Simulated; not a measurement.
```xyz
6

C    -1.5889    2.0144    2.6065
Ga   -1.4656    2.6412   -0.5860
N    -1.4871    2.3593    1.2575
H    -0.6180    1.7835    3.0912
H    -2.1855    1.0784    2.6773
H    -2.1311    2.7582    3.2260
```

Geometry: PBE0-D3(BJ)/def2-SVP.

All numbers below come from an electronic-structure code, isolated molecule in a Gaussian basis; Kohn-Sham density functional theory, functional PBE0.

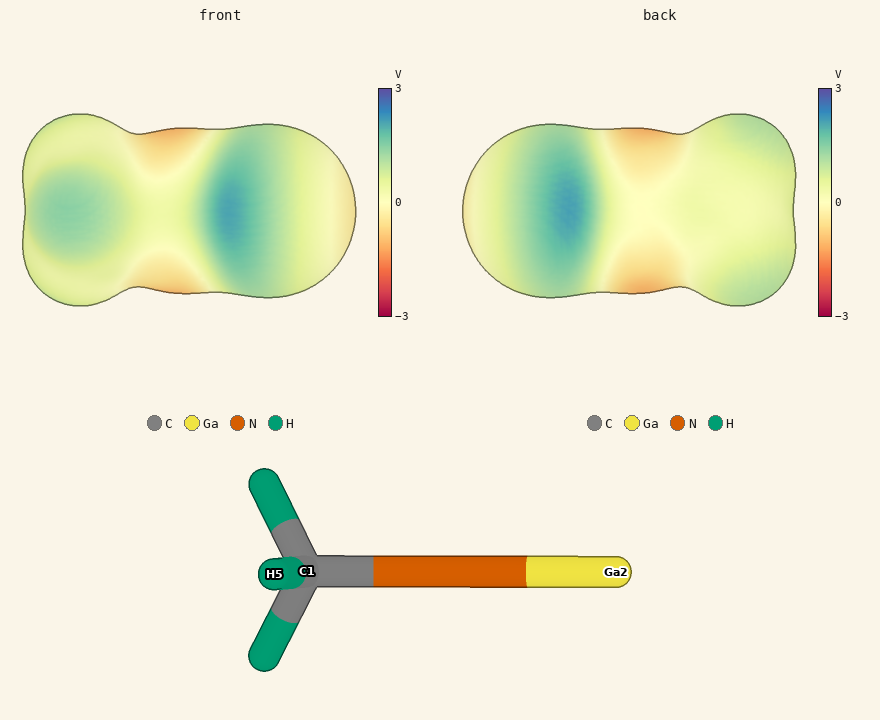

CH$_{3}$GaN (SMILES C[N][Ga]) (doublet). The electrostatic potential painted on the density surface at 0.004 e/bohr³, seen from the front and from behind; the colour scale runs from red (negative) to blue (positive). The bare structure is drawn below in the same view.

Where is the surface potential most negative and most positive?

The most negative region (about −1.1 V) lies over N3, the most positive (about +2.1 V) over Ga2. N3 is a likely acceptor of a hydrogen bond.

How polar is the molecule by this calculation?

Its dipole moment is 1.00 D.

Run time: the run behind this (6 atoms in its input) needed 30 s (wall time) on one thread of Arm Neoverse V2. Launch command: `dft run input.yaml --threads 1 --pin off --max-ram 2610MiB --events-out events.jsonl --progress --plain --runs-dir runs`. The host was shared, so the time is rough. The program was a development build.
